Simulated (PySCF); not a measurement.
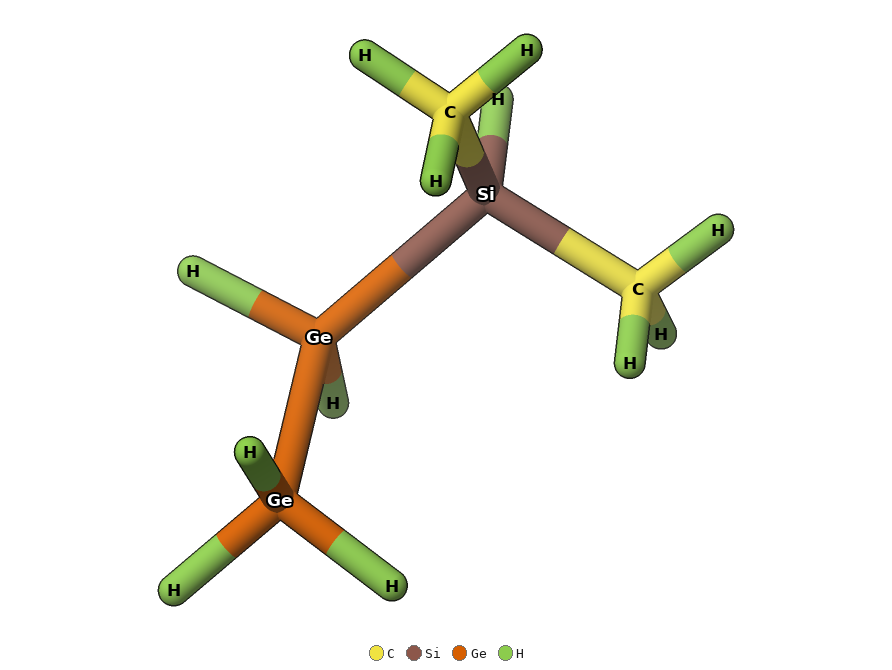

The computed structure is the end point of a GFN2-xTB optimisation. No frequency run is at hand to confirm it as a minimum. Properties computed with B3LYP/pcJ-1 (pcSseg-1 on Ge), gas phase (PySCF 2.14.0).

What does the calculation give?

The species is C₂H₁₂Ge₂Si (`C[SiH](C)[GeH2][GeH3]`).
- dipole moment: 1.49 D

The geometry is semi-empirical. Around Ge, Si such bond lengths and angles can be off by a tenth of an ångström or more and by several degrees, and values that hang on the shape move with them.

The PySCF run behind this (17 atoms in its input) took 3 min on one thread of Arm Neoverse V1, with a peak memory of 1.3 GiB. The host was shared with other jobs.
